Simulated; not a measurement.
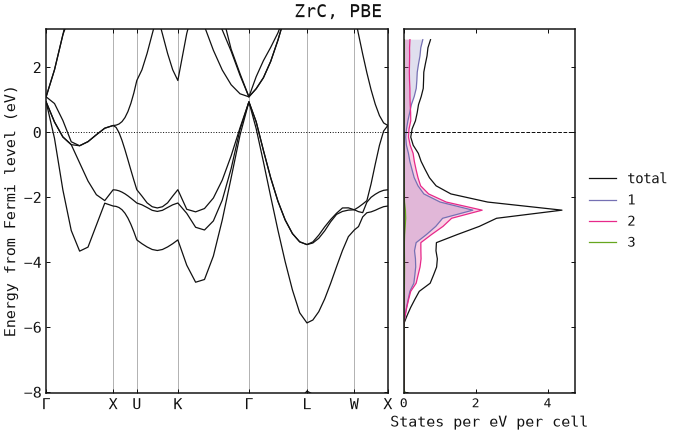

Band structure and density of states. Energies are counted from the Fermi level. The path runs straight from each named point to the next. The partial curves are projected on Löwdin-orthogonalised atomic shells.

Calculation on ZrC, space group Fm-3m (No. 225), 2 atoms in the cell, a structure borrowed from another compound.

Computed with an electronic-structure code: DFT with PBE, PAW plane waves, no spin polarisation, 13×13×13 k mesh.

Assign each number in the legend. The candidates: C 2p, C 2s, Zr 4d.

1 is Zr 4d; 2 is C 2p; 3 is C 2s.

Does this material conduct, going by its bands?

A metal: 4 bands cross the Fermi level along this path.

The structure was built from a prototype or by substitution, so it need not be a known phase. The cell is at 42 GPa in this functional.

Cost: the run behind this (2 atoms in its input) took 9.8 s of wall time on one thread (processor not recorded). The program was a development build.
